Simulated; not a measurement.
# HfRu: one candidate structure

Where does HfRu go from the start given, AuCd (B19) type (Pmma, No. 51)?

Program: an electronic-structure code. Level of theory: DFT PBE, scalar-relativistic, plane waves, PAW. These are calculated values, not measurements.

### 1 The starting structure

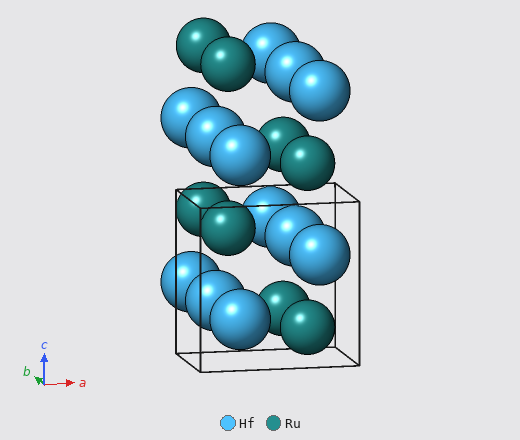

Start, viewed slightly off an axis; hafnium blue, ruthenium teal. 1×2×2 cells are drawn. Atoms on the faces are drawn again on the opposite ones.

Structure file:

```
CELL_PARAMETERS angstrom
4.63472 0.00000 0.00000
0.00000 3.06709 0.00000
0.00000 0.00000 4.73209
ATOMIC_POSITIONS crystal
Hf 0.75000 0.00000 0.68700
Hf 0.25000 0.00000 0.31300
Ru 0.75000 0.50000 0.18800
Ru 0.25000 0.50000 0.81200
```

### 2 Probe: one point at the start

Input file input.yaml:

```yaml
crystal:
  lattice:
    - [4.6347177968, 0.0, 0.0]
    - [0.0, 3.0670926596, 0.0]
    - [0.0, 0.0, 4.7320858177]
  atoms:
    - { symbol: Hf, position: [0.75, 0.0, 0.687] }
    - { symbol: Hf, position: [0.25, 0.0, 0.313] }
    - { symbol: Ru, position: [0.75, 0.5, 0.188] }
    - { symbol: Ru, position: [0.25, 0.5, 0.812] }
basis:
  ecutwfc: 420
kpoints:
  mp_grid: { grid: [4, 6, 4] }
hamiltonian:
  xc: pbe
scf:
  occupations: { method: gaussian, width: 0.1 }
  lower_state_search: "off"
output:
  forces: true
  stress: true
  eigenvalues: true
```

The run is started by

```
$ dft run input.yaml --threads 1 --pin off --max-ram 2560MiB --backend cpu --events-out ev --progress --plain --runs-dir out
```

Standard output, cut to the lines that bear on the results:

```text
Warning: RAYON_NUM_THREADS=1 ignored (pool sized by the plan → 1); use --threads N
[...]
Pseudopotentials: kind: paw
Pseudopotential: Hf, paw, valence charge 26, recommended cutoff 420 eV (normal), Hf.paw
Pseudopotential: Ru, paw, valence charge 16, recommended cutoff 420 eV (normal), Ru.paw
Functional definition: PBE
[...]
Crystal: 4 atoms, lattice volume = 67.267 Å³
Basis set: ecut = 420 eV, 1295 PW (Γ), exchange–correlation on 64×48×64 points (8 copies of the dense FFT grid, shifted against one another)
Bands: 51, of which v1, the nominal top of the filled ones, is band 42 counted from 1 (41 counted from 0)
Symmetry: 8 space group operations
Space group: Pmma (ITA 51), of the structure as read, at distance tolerance 4.1e-5 Å
[...]
SCF converged after 6 iterations
Free energy (F): -43201.683172 eV
[...]
E sigma→0 (E₀):  -43201.678884 eV
Entropy (-TS):   -0.008578 eV (-2.144 meV/atom)
Fermi energy:    22.658045 eV
[...]
--- Forces (eV/Å), atoms counted from 1 ---
  atom   1  Hf     0.00000000     0.00000000     1.98292510
  atom   2  Hf     0.00000000     0.00000000    -1.98292510
  atom   3  Ru     0.00000000     0.00000000     0.90794152
  atom   4  Ru     0.00000000     0.00000000    -0.90794152
[...]
--- Stress (GPa, compression-positive) ---
       10.157730       0.000000       0.000000
        0.000000      10.846257       0.000000
        0.000000       0.000000      -3.200193
  P = ⅓ Tr σ = 5.9346 GPa (59.346 kbar)
--- Band table (eV; the first three rows and the last of 36) ---
[...]
```

It took 5.1 s on 1 thread of Intel Xeon Platinum 8375C at 2.90GHz (Ice Lake), shared host; peak memory 0.45 GiB.

Read-out: pressure 5.9 GPa, largest force 1.98 eV/Å, gap on this mesh none (metal). With stress or forces this large, a rough relaxation on a coarse mesh goes ahead of the careful one.

(Part 1 of 3 ends here.)
